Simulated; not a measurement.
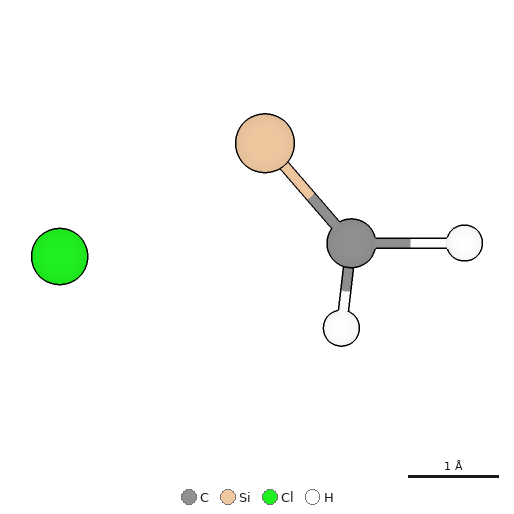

Starting geometry of the run.

Input file:

```yaml
crystal:
  periodic: [false, false, false]
  atoms:
    - {symbol: C, position_ang: [-0.399495, 0.449551, -0.103094]}
    - {symbol: Si, position_ang: [-0.281137, -0.194828, 1.358621]}
    - {symbol: Cl, position_ang: [1.755867, -1.949855, 0.568019]}
    - {symbol: H, position_ang: [-1.188654, 1.418953, -0.378594]}
    - {symbol: H, position_ang: [0.093966, 0.310168, -1.109213]}
basis:
  gaussian: {orbitals: def2-SVP}
total_charge: -1
hamiltonian: {xc: pbe, dispersion: d4}
relax: {f_tol: 0.2, max_steps: 30, max_displacement: 0.5}
```

It was started with:

```sh
dft run in.yaml --threads 2 --pin off --events-out ev --progress --plain --max-ram 3481MiB
```

Output (its end):

```
mean field -21452.69256165 eV, -788.3719104835 hartree, gradient 8.0e-6 eV, S^2 0.000000; 1 other end points of the search recorded, 0 dependent functions left out
the calculation of the forces begins
reference -21452.69258728 eV, -788.3719114252 hartree; 20, 20 occupied and 40, 40 virtual orbitals, 665 factors
Total energy: -21452.82197745 eV, -788.3766664262 hartree
Atom 0 at    -0.388086     0.504903    -0.233057 Å, force    -0.106675     0.072021     0.133173 eV/Å
Atom 1 at    -0.087513    -0.344825     1.294787 Å, force     0.044397     0.006437    -0.160899 eV/Å
Atom 2 at     1.550972    -1.818144     0.724465 Å, force    -0.060422     0.062911     0.002831 eV/Å
Atom 3 at    -1.169951     1.299993    -0.218018 Å, force     0.037050    -0.051395     0.035118 eV/Å
Atom 4 at     0.075125     0.392063    -1.232439 Å, force     0.085651    -0.089974    -0.010222 eV/Å
Dipole moment:     0.214950    -0.167692    -0.142237 e Å
```

The calculation finished and met its thresholds.

The calculation behind this (5 atoms in its input) took 6 s of wall time on 2 threads of Arm Neoverse V2. The host was shared, so the time is rough. The program was a development build.
